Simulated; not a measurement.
# Molecular dynamics, with input and output: CH₁₀Si₂ (part 1 of 5)

- system: CH₁₀Si₂
- method: RKS BLYP-D4/6-31G*

It belongs to a series of runs on one base structure; here: dynamics from the highest image of the converged band. Figures and captions count atoms from 1; the log counts them from 0 in places.

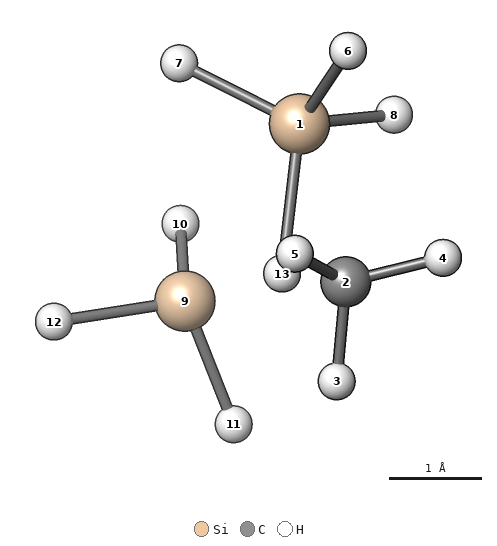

Fig. 1: The input geometry (ball-and-stick view, seen at a tilt; atoms are numbered from 1 in the order of the input). Bond lengths as drawn: C–H 1.10 to 1.11 Å and H–Si 1.49 to 1.66 Å.

**The input**
```yaml
crystal:
  periodic: [false, false, false]
  atoms:
    - { symbol: Si, position_ang: [-0.155751, -0.021096, 0.103013] }
    - { symbol: C, position_ang: [0.305406, 0.063992, 2.31499] }
    - { symbol: H, position_ang: [-0.367539, 0.088586, 3.192432] }
    - { symbol: H, position_ang: [0.872809, -0.878193, 2.316348] }
    - { symbol: H, position_ang: [0.966577, 0.9417, 2.326183] }
    - { symbol: H, position_ang: [1.359103, -0.021771, 0.007512] }
    - { symbol: H, position_ang: [-0.527787, 1.080025, -0.844945] }
    - { symbol: H, position_ang: [-0.585998, -1.400591, -0.251651] }
    - { symbol: Si, position_ang: [-2.827937, 0.453322, 0.874679] }
    - { symbol: H, position_ang: [-3.447465, -0.007901, -0.421993] }
    - { symbol: H, position_ang: [-3.61105, -0.213212, 1.982761] }
    - { symbol: H, position_ang: [-3.127162, 1.929673, 0.978235] }
    - { symbol: H, position_ang: [-0.878206, 0.206366, 1.577442] }
basis:
  gaussian: { orbitals: "6-31G*" }
hamiltonian:
  xc: blyp
  dispersion: d4
md:
  timestep: 0.5
  n_steps: 200
  ensemble: nve
  temperature: 300.0
  initial_velocities: maxwell_boltzmann
  seed: 11157
```

Machine: 1 thread of Arm Neoverse V1, 24 GiB of memory available, shared host.

Run as:
```bash
dft run input.yaml --threads 1 --pin off --max-ram 2048MiB --backend cpu --events-out ev --progress --plain --runs-dir out
```

**Output**
```
Engine: dft, aarch64-unknown-linux-gnu
Functional definition: BLYP
  parameter beta = 0.0042
  parameter a = 0.04918
  parameter b = 0.132
  parameter c = 0.2533
  parameter d = 0.349
  exchange = b88_x(beta = beta)
  correlation = lyp_c(a = a, b = b, c = c, d = d)
1035 factors; their error is unknown
mean field evaluation 1: about -16942.9380 eV, gradient 4.7e1 eV
mean field evaluation 2: about -16933.3245 eV, gradient 6.9e1 eV
mean field evaluation 4: about -16948.5801 eV, gradient 4.4e0 eV
mean field evaluation 8: about -16948.6669 eV, gradient 4.8e-2 eV
mean field evaluation 16: about -16948.5793 eV, gradient 5.6e-5 eV
mean field -16948.57933807 eV, -622.8488025143 hartree, gradient 5.6e-5 eV, S^2 0.000000; 0 other end points of the search recorded, 0 dependent functions left out
the calculation of the forces begins
reference -16948.57969452 eV, -622.8488156136 hartree; 22, 22 occupied and 51, 51 virtual orbitals, 1035 factors
md step     0: t =     0.00 fs  T =   300.0 K  F+E_penalty+E_count = -16949.13258376 eV  E_kin = 0.426558 eV  conserved = -16948.70602576 eV  (26 SCF iters)
these checks for a lower state are left out or cut short: starts, cluster_reference, orbital_swaps, neighbouring_geometries, increment
1035 factors; their error is unknown
mean field -16948.57318389 eV, -622.8485763526 hartree, gradient 1.3e-5 eV, S^2 0.000000; 0 other end points of the search recorded, 0 dependent functions left out
the calculation of the forces begins
reference -16948.57354043 eV, -622.8485894551 hartree; 22, 22 occupied and 51, 51 virtual orbitals, 1035 factors
md step     1: t =     0.50 fs  T =   295.6 K  F+E_penalty+E_count = -16949.12633337 eV  E_kin = 0.420370 eV  conserved = -16948.70596365 eV  (28 SCF iters, 3 dispersion substeps)
[... from here on the SCF iterations and repeated set-up lines of each step are left out, up to the last step ...]
md step     2: t =     1.00 fs  T =   283.9 K  F+E_penalty+E_count = -16949.10947300 eV  E_kin = 0.403728 eV  conserved = -16948.70574496 eV  (28 SCF iters, 3 dispersion substeps)
md step     3: t =     1.50 fs  T =   267.3 K  F+E_penalty+E_count = -16949.08550489 eV  E_kin = 0.380079 eV  conserved = -16948.70542592 eV  (28 SCF iters, 3 dispersion substeps)
md step     4: t =     2.00 fs  T =   249.2 K  F+E_penalty+E_count = -16949.05946470 eV  E_kin = 0.354365 eV  conserved = -16948.70509967 eV  (28 SCF iters, 3 dispersion substeps)
md step     5: t =     2.50 fs  T =   233.2 K  F+E_penalty+E_count = -16949.03647223 eV  E_kin = 0.331610 eV  conserved = -16948.70486204 eV  (28 SCF iters, 3 dispersion substeps)
md step     6: t =     3.00 fs  T =   221.9 K  F+E_penalty+E_count = -16949.02026111 eV  E_kin = 0.315492 eV  conserved = -16948.70476896 eV  (28 SCF iters, 3 dispersion substeps)
md step     7: t =     3.50 fs  T =   216.3 K  F+E_penalty+E_count = -16949.01230813 eV  E_kin = 0.307492 eV  conserved = -16948.70481583 eV  (28 SCF iters, 3 dispersion substeps)
md step     8: t =     4.00 fs  T =   215.9 K  F+E_penalty+E_count = -16949.01189737 eV  E_kin = 0.306952 eV  conserved = -16948.70494521 eV  (28 SCF iters, 3 dispersion substeps)
md step     9: t =     4.50 fs  T =   219.4 K  F+E_penalty+E_count = -16949.01699128 eV  E_kin = 0.311911 eV  conserved = -16948.70508071 eV  (28 SCF iters, 3 dispersion substeps)
md step    10: t =     5.00 fs  T =   225.2 K  F+E_penalty+E_count = -16949.02543010 eV  E_kin = 0.320274 eV  conserved = -16948.70515652 eV  (28 SCF iters, 3 dispersion substeps)
md step    11: t =     5.50 fs  T =   232.7 K  F+E_penalty+E_count = -16949.03599587 eV  E_kin = 0.330863 eV  conserved = -16948.70513287 eV  (28 SCF iters, 3 dispersion substeps)
md step    12: t =     6.00 fs  T =   242.0 K  F+E_penalty+E_count = -16949.04910068 eV  E_kin = 0.344104 eV  conserved = -16948.70499691 eV  (28 SCF iters, 3 dispersion substeps)
md step    13: t =     6.50 fs  T =   254.8 K  F+E_penalty+E_count = -16949.06707051 eV  E_kin = 0.362314 eV  conserved = -16948.70475656 eV  (28 SCF iters, 3 dispersion substeps)
md step    14: t =     7.00 fs  T =   274.0 K  F+E_penalty+E_count = -16949.09405676 eV  E_kin = 0.389614 eV  conserved = -16948.70444308 eV  (27 SCF iters, 3 dispersion substeps)
md step    15: t =     7.50 fs  T =   303.4 K  F+E_penalty+E_count = -16949.13551013 eV  E_kin = 0.431398 eV  conserved = -16948.70411181 eV  (27 SCF iters, 3 dispersion substeps)
md step    16: t =     8.00 fs  T =   346.9 K  F+E_penalty+E_count = -16949.19715687 eV  E_kin = 0.493314 eV  conserved = -16948.70384283 eV  (28 SCF iters, 3 dispersion substeps)
md step    17: t =     8.50 fs  T =   407.8 K  F+E_penalty+E_count = -16949.28363448 eV  E_kin = 0.579904 eV  conserved = -16948.70373041 eV  (28 SCF iters, 3 dispersion substeps)
md step    18: t =     9.00 fs  T =   487.6 K  F+E_penalty+E_count = -16949.39716463 eV  E_kin = 0.693291 eV  conserved = -16948.70387384 eV  (27 SCF iters, 3 dispersion substeps)
md step    19: t =     9.50 fs  T =   585.1 K  F+E_penalty+E_count = -16949.53636012 eV  E_kin = 0.831981 eV  conserved = -16948.70437888 eV  (28 SCF iters, 3 dispersion substeps)
md step    20: t =    10.00 fs  T =   696.0 K  F+E_penalty+E_count = -16949.69490752 eV  E_kin = 0.989545 eV  conserved = -16948.70536214 eV  (28 SCF iters, 3 dispersion substeps)
md step    21: t =    10.50 fs  T =   811.0 K  F+E_penalty+E_count = -16949.86004208 eV  E_kin = 1.153112 eV  conserved = -16948.70692980 eV  (28 SCF iters, 3 dispersion substeps)
md step    22: t =    11.00 fs  T =   915.8 K  F+E_penalty+E_count = -16950.01129754 eV  E_kin = 1.302199 eV  conserved = -16948.70909857 eV  (27 SCF iters, 3 dispersion substeps)
md step    23: t =    11.50 fs  T =   991.2 K  F+E_penalty+E_count = -16950.12090258 eV  E_kin = 1.409299 eV  conserved = -16948.71160382 eV  (27 SCF iters, 3 dispersion substeps)
md step    24: t =    12.00 fs  T =  1016.2 K  F+E_penalty+E_count = -16950.15859259 eV  E_kin = 1.444959 eV  conserved = -16948.71363380 eV  (27 SCF iters, 3 dispersion substeps)
md step    25: t =    12.50 fs  T =   978.1 K  F+E_penalty+E_count = -16950.10448447 eV  E_kin = 1.390787 eV  conserved = -16948.71369761 eV  (27 SCF iters, 3 dispersion substeps)
md step    26: t =    13.00 fs  T =   886.5 K  F+E_penalty+E_count = -16949.97074647 eV  E_kin = 1.260471 eV  conserved = -16948.71027556 eV  (27 SCF iters, 3 dispersion substeps)
md step    27: t =    13.50 fs  T =   785.7 K  F+E_penalty+E_count = -16949.82094806 eV  E_kin = 1.117192 eV  conserved = -16948.70375600 eV  (28 SCF iters, 3 dispersion substeps)
md step    28: t =    14.00 fs  T =   746.5 K  F+E_penalty+E_count = -16949.75948811 eV  E_kin = 1.061439 eV  conserved = -16948.69804944 eV  (29 SCF iters, 3 dispersion substeps)
md step    29: t =    14.50 fs  T =   826.1 K  F+E_penalty+E_count = -16949.87264561 eV  E_kin = 1.174608 eV  conserved = -16948.69803806 eV  (28 SCF iters, 3 dispersion substeps)
md step    30: t =    15.00 fs  T =  1024.2 K  F+E_penalty+E_count = -16950.16027014 eV  E_kin = 1.456273 eV  conserved = -16948.70399689 eV  (29 SCF iters, 3 dispersion substeps)
md step    31: t =    15.50 fs  T =  1280.7 K  F+E_penalty+E_count = -16950.53222500 eV  E_kin = 1.821029 eV  conserved = -16948.71119622 eV  (28 SCF iters, 3 dispersion substeps)
md step    32: t =    16.00 fs  T =  1518.6 K  F+E_penalty+E_count = -16950.87461917 eV  E_kin = 2.159248 eV  conserved = -16948.71537132 eV  (28 SCF iters, 3 dispersion substeps)
md step    33: t =    16.50 fs  T =  1686.3 K  F+E_penalty+E_count = -16951.11350417 eV  E_kin = 2.397685 eV  conserved = -16948.71581871 eV  (28 SCF iters, 3 dispersion substeps)
md step    34: t =    17.00 fs  T =  1769.6 K  F+E_penalty+E_count = -16951.23015735 eV  E_kin = 2.516162 eV  conserved = -16948.71399546 eV  (27 SCF iters, 3 dispersion substeps)
md step    35: t =    17.50 fs  T =  1780.4 K  F+E_penalty+E_count = -16951.24296238 eV  E_kin = 2.531511 eV  conserved = -16948.71145148 eV  (27 SCF iters, 3 dispersion substeps)
md step    36: t =    18.00 fs  T =  1741.2 K  F+E_penalty+E_count = -16951.18483286 eV  E_kin = 2.475752 eV  conserved = -16948.70908133 eV  (27 SCF iters, 3 dispersion substeps)
md step    37: t =    18.50 fs  T =  1675.1 K  F+E_penalty+E_count = -16951.08892130 eV  E_kin = 2.381705 eV  conserved = -16948.70721644 eV  (27 SCF iters, 3 dispersion substeps)
md step    38: t =    19.00 fs  T =  1601.2 K  F+E_penalty+E_count = -16950.98257723 eV  E_kin = 2.276683 eV  conserved = -16948.70589463 eV  (26 SCF iters, 3 dispersion substeps)
md step    39: t =    19.50 fs  T =  1533.8 K  F+E_penalty+E_count = -16950.88595938 eV  E_kin = 2.180903 eV  conserved = -16948.70505638 eV  (26 SCF iters, 3 dispersion substeps)
md step    40: t =    20.00 fs  T =  1482.3 K  F+E_penalty+E_count = -16950.81231300 eV  E_kin = 2.107688 eV  conserved = -16948.70462489 eV  (27 SCF iters, 3 dispersion substeps)
md step    41: t =    20.50 fs  T =  1451.6 K  F+E_penalty+E_count = -16950.76849525 eV  E_kin = 2.063985 eV  conserved = -16948.70450998 eV  (27 SCF iters, 3 dispersion substeps)
md step    42: t =    21.00 fs  T =  1442.7 K  F+E_penalty+E_count = -16950.75599086 eV  E_kin = 2.051385 eV  conserved = -16948.70460570 eV  (27 SCF iters, 3 dispersion substeps)
md step    43: t =    21.50 fs  T =  1454.4 K  F+E_penalty+E_count = -16950.77279897 eV  E_kin = 2.067981 eV  conserved = -16948.70481799 eV  (26 SCF iters, 3 dispersion substeps)
md step    44: t =    22.00 fs  T =  1484.1 K  F+E_penalty+E_count = -16950.81524379 eV  E_kin = 2.110163 eV  conserved = -16948.70508109 eV  (27 SCF iters, 3 dispersion substeps)
md step    45: t =    22.50 fs  T =  1528.8 K  F+E_penalty+E_count = -16950.87910799 eV  E_kin = 2.173755 eV  conserved = -16948.70535294 eV  (26 SCF iters, 3 dispersion substeps)
md step    46: t =    23.00 fs  T =  1585.8 K  F+E_penalty+E_count = -16950.96042052 eV  E_kin = 2.254790 eV  conserved = -16948.70563029 eV  (27 SCF iters, 3 dispersion substeps)
md step    47: t =    23.50 fs  T =  1652.5 K  F+E_penalty+E_count = -16951.05557844 eV  E_kin = 2.349599 eV  conserved = -16948.70597964 eV  (26 SCF iters, 3 dispersion substeps)
md step    48: t =    24.00 fs  T =  1725.5 K  F+E_penalty+E_count = -16951.15994208 eV  E_kin = 2.453420 eV  conserved = -16948.70652164 eV  (26 SCF iters, 3 dispersion substeps)
md step    49: t =    24.50 fs  T =  1799.2 K  F+E_penalty+E_count = -16951.26552147 eV  E_kin = 2.558168 eV  conserved = -16948.70735313 eV  (26 SCF iters, 3 dispersion substeps)
md step    50: t =    25.00 fs  T =  1864.6 K  F+E_penalty+E_count = -16951.35966593 eV  E_kin = 2.651183 eV  conserved = -16948.70848297 eV  (26 SCF iters, 3 dispersion substeps)
md step    51: t =    25.50 fs  T =  1910.0 K  F+E_penalty+E_count = -16951.42551342 eV  E_kin = 2.715725 eV  conserved = -16948.70978814 eV  (26 SCF iters, 3 dispersion substeps)
md step    52: t =    26.00 fs  T =  1922.4 K  F+E_penalty+E_count = -16951.44435576 eV  E_kin = 2.733418 eV  conserved = -16948.71093825 eV  (26 SCF iters, 3 dispersion substeps)
md step    53: t =    26.50 fs  T =  1891.5 K  F+E_penalty+E_count = -16951.40080395 eV  E_kin = 2.689423 eV  conserved = -16948.71138052 eV  (26 SCF iters, 3 dispersion substeps)
md step    54: t =    27.00 fs  T =  1814.9 K  F+E_penalty+E_count = -16951.29095841 eV  E_kin = 2.580470 eV  conserved = -16948.71048878 eV  (26 SCF iters, 3 dispersion substeps)
md step    55: t =    27.50 fs  T =  1704.2 K  F+E_penalty+E_count = -16951.13114967 eV  E_kin = 2.423162 eV  conserved = -16948.70798719 eV  (26 SCF iters, 3 dispersion substeps)
md step    56: t =    28.00 fs  T =  1586.9 K  F+E_penalty+E_count = -16950.96088637 eV  E_kin = 2.256345 eV  conserved = -16948.70454091 eV  (26 SCF iters, 3 dispersion substeps)
md step    57: t =    28.50 fs  T =  1498.3 K  F+E_penalty+E_count = -16950.83219339 eV  E_kin = 2.130380 eV  conserved = -16948.70181293 eV  (26 SCF iters, 3 dispersion substeps)
md step    58: t =    29.00 fs  T =  1465.8 K  F+E_penalty+E_count = -16950.78557190 eV  E_kin = 2.084213 eV  conserved = -16948.70135925 eV  (24 SCF iters, 3 dispersion substeps)
md step    59: t =    29.50 fs  T =  1494.4 K  F+E_penalty+E_count = -16950.82803880 eV  E_kin = 2.124784 eV  conserved = -16948.70325453 eV  (26 SCF iters, 3 dispersion substeps)
md step    60: t =    30.00 fs  T =  1565.3 K  F+E_penalty+E_count = -16950.93173073 eV  E_kin = 2.225628 eV  conserved = -16948.70610301 eV  (26 SCF iters, 3 dispersion substeps)
md step    61: t =    30.50 fs  T =  1649.1 K  F+E_penalty+E_count = -16951.05318381 eV  E_kin = 2.344810 eV  conserved = -16948.70837413 eV  (26 SCF iters, 3 dispersion substeps)
md step    62: t =    31.00 fs  T =  1720.4 K  F+E_penalty+E_count = -16951.15551950 eV  E_kin = 2.446097 eV  conserved = -16948.70942203 eV  (26 SCF iters, 3 dispersion substeps)
md step    63: t =    31.50 fs  T =  1765.0 K  F+E_penalty+E_count = -16951.21901896 eV  E_kin = 2.509599 eV  conserved = -16948.70941983 eV  (27 SCF iters, 3 dispersion substeps)
md step    64: t =    32.00 fs  T =  1780.1 K  F+E_penalty+E_count = -16951.23985863 eV  E_kin = 2.531029 eV  conserved = -16948.70882996 eV  (27 SCF iters, 3 dispersion substeps)
md step    65: t =    32.50 fs  T =  1769.5 K  F+E_penalty+E_count = -16951.22401095 eV  E_kin = 2.515980 eV  conserved = -16948.70803074 eV  (27 SCF iters, 3 dispersion substeps)
md step    66: t =    33.00 fs  T =  1740.4 K  F+E_penalty+E_count = -16951.18183376 eV  E_kin = 2.474606 eV  conserved = -16948.70722758 eV  (27 SCF iters, 3 dispersion substeps)
md step    67: t =    33.50 fs  T =  1701.0 K  F+E_penalty+E_count = -16951.12505040 eV  E_kin = 2.418547 eV  conserved = -16948.70650348 eV  (28 SCF iters, 3 dispersion substeps)
md step    68: t =    34.00 fs  T =  1659.5 K  F+E_penalty+E_count = -16951.06542516 eV  E_kin = 2.359514 eV  conserved = -16948.70591073 eV  (28 SCF iters, 3 dispersion substeps)
md step    69: t =    34.50 fs  T =  1622.9 K  F+E_penalty+E_count = -16951.01309482 eV  E_kin = 2.307575 eV  conserved = -16948.70551960 eV  (28 SCF iters, 3 dispersion substeps)
md step    70: t =    35.00 fs  T =  1595.0 K  F+E_penalty+E_count = -16950.97325736 eV  E_kin = 2.267911 eV  conserved = -16948.70534606 eV  (28 SCF iters, 3 dispersion substeps)
md step    71: t =    35.50 fs  T =  1575.5 K  F+E_penalty+E_count = -16950.94541035 eV  E_kin = 2.240103 eV  conserved = -16948.70530748 eV  (28 SCF iters, 3 dispersion substeps)
md step    72: t =    36.00 fs  T =  1563.1 K  F+E_penalty+E_count = -16950.92784831 eV  E_kin = 2.222476 eV  conserved = -16948.70537234 eV  (28 SCF iters, 3 dispersion substeps)
md step    73: t =    36.50 fs  T =  1557.3 K  F+E_penalty+E_count = -16950.91973469 eV  E_kin = 2.214205 eV  conserved = -16948.70552924 eV  (28 SCF iters, 3 dispersion substeps)
md step    74: t =    37.00 fs  T =  1557.1 K  F+E_penalty+E_count = -16950.91973897 eV  E_kin = 2.214039 eV  conserved = -16948.70569964 eV  (28 SCF iters, 3 dispersion substeps)
md step    75: t =    37.50 fs  T =  1561.5 K  F+E_penalty+E_count = -16950.92603913 eV  E_kin = 2.220246 eV  conserved = -16948.70579337 eV  (27 SCF iters, 3 dispersion substeps)
md step    76: t =    38.00 fs  T =  1569.6 K  F+E_penalty+E_count = -16950.93752306 eV  E_kin = 2.231757 eV  conserved = -16948.70576598 eV  (25 SCF iters, 3 dispersion substeps)
md step    77: t =    38.50 fs  T =  1581.7 K  F+E_penalty+E_count = -16950.95455914 eV  E_kin = 2.248930 eV  conserved = -16948.70562911 eV  (28 SCF iters, 3 dispersion substeps)
md step    78: t =    39.00 fs  T =  1598.9 K  F+E_penalty+E_count = -16950.97883311 eV  E_kin = 2.273395 eV  conserved = -16948.70543836 eV  (27 SCF iters, 3 dispersion substeps)
md step    79: t =    39.50 fs  T =  1622.8 K  F+E_penalty+E_count = -16951.01265772 eV  E_kin = 2.307404 eV  conserved = -16948.70525400 eV  (27 SCF iters, 3 dispersion substeps)
md step    80: t =    40.00 fs  T =  1655.4 K  F+E_penalty+E_count = -16951.05886352 eV  E_kin = 2.353740 eV  conserved = -16948.70512375 eV  (27 SCF iters, 3 dispersion substeps)
md step    81: t =    40.50 fs  T =  1699.1 K  F+E_penalty+E_count = -16951.12108108 eV  E_kin = 2.415936 eV  conserved = -16948.70514482 eV  (28 SCF iters, 3 dispersion substeps)
md step    82: t =    41.00 fs  T =  1755.6 K  F+E_penalty+E_count = -16951.20166887 eV  E_kin = 2.496222 eV  conserved = -16948.70544712 eV  (28 SCF iters, 3 dispersion substeps)
md step    83: t =    41.50 fs  T =  1822.8 K  F+E_penalty+E_count = -16951.29789858 eV  E_kin = 2.591754 eV  conserved = -16948.70614424 eV  (27 SCF iters, 3 dispersion substeps)
md step    84: t =    42.00 fs  T =  1893.3 K  F+E_penalty+E_count = -16951.39933078 eV  E_kin = 2.692063 eV  conserved = -16948.70726740 eV  (27 SCF iters, 3 dispersion substeps)
md step    85: t =    42.50 fs  T =  1955.1 K  F+E_penalty+E_count = -16951.48866235 eV  E_kin = 2.779924 eV  conserved = -16948.70873849 eV  (27 SCF iters, 3 dispersion substeps)
md step    86: t =    43.00 fs  T =  1993.3 K  F+E_penalty+E_count = -16951.54450801 eV  E_kin = 2.834166 eV  conserved = -16948.71034210 eV  (27 SCF iters, 3 dispersion substeps)
md step    87: t =    43.50 fs  T =  1992.9 K  F+E_penalty+E_count = -16951.54522500 eV  E_kin = 2.833580 eV  conserved = -16948.71164485 eV  (27 SCF iters, 3 dispersion substeps)
md step    88: t =    44.00 fs  T =  1943.7 K  F+E_penalty+E_count = -16951.47560846 eV  E_kin = 2.763656 eV  conserved = -16948.71195205 eV  (27 SCF iters, 3 dispersion substeps)
md step    89: t =    44.50 fs  T =  1847.3 K  F+E_penalty+E_count = -16951.33705414 eV  E_kin = 2.626532 eV  conserved = -16948.71052202 eV  (27 SCF iters, 3 dispersion substeps)
md step    90: t =    45.00 fs  T =  1723.3 K  F+E_penalty+E_count = -16951.15754237 eV  E_kin = 2.450352 eV  conserved = -16948.70719068 eV  (27 SCF iters, 3 dispersion substeps)
md step    91: t =    45.50 fs  T =  1609.8 K  F+E_penalty+E_count = -16950.99211121 eV  E_kin = 2.288976 eV  conserved = -16948.70313522 eV  (27 SCF iters, 3 dispersion substeps)
md step    92: t =    46.00 fs  T =  1549.6 K  F+E_penalty+E_count = -16950.90394769 eV  E_kin = 2.203285 eV  conserved = -16948.70066282 eV  (27 SCF iters, 3 dispersion substeps)
md step    93: t =    46.50 fs  T =  1567.8 K  F+E_penalty+E_count = -16950.93060599 eV  E_kin = 2.229179 eV  conserved = -16948.70142680 eV  (27 SCF iters, 3 dispersion substeps)
md step    94: t =    47.00 fs  T =  1656.8 K  F+E_penalty+E_count = -16951.06056924 eV  E_kin = 2.355786 eV  conserved = -16948.70478373 eV  (28 SCF iters, 3 dispersion substeps)
md step    95: t =    47.50 fs  T =  1782.0 K  F+E_penalty+E_count = -16951.24220841 eV  E_kin = 2.533718 eV  conserved = -16948.70849051 eV  (25 SCF iters, 3 dispersion substeps)
md step    96: t =    48.00 fs  T =  1902.6 K  F+E_penalty+E_count = -16951.41593234 eV  E_kin = 2.705175 eV  conserved = -16948.71075704 eV  (28 SCF iters, 3 dispersion substeps)
md step    97: t =    48.50 fs  T =  1990.5 K  F+E_penalty+E_count = -16951.54140491 eV  E_kin = 2.830192 eV  conserved = -16948.71121319 eV  (27 SCF iters, 3 dispersion substeps)
md step    98: t =    49.00 fs  T =  2035.8 K  F+E_penalty+E_count = -16951.60503959 eV  E_kin = 2.894611 eV  conserved = -16948.71042827 eV  (27 SCF iters, 3 dispersion substeps)
md step    99: t =    49.50 fs  T =  2042.3 K  F+E_penalty+E_count = -16951.61307004 eV  E_kin = 2.903922 eV  conserved = -16948.70914803 eV  (26 SCF iters, 3 dispersion substeps)
md step   100: t =    50.00 fs  T =  2020.7 K  F+E_penalty+E_count = -16951.58098663 eV  E_kin = 2.873098 eV  conserved = -16948.70788886 eV  (27 SCF iters, 3 dispersion substeps)
```

Run time: the BLYP-D4/6-31G* dynamics run behind this (13 atoms in its input) took 9.2 min of wall time on one thread of Arm Neoverse V1. The machine was shared, so the time is rough. The program was a development build.
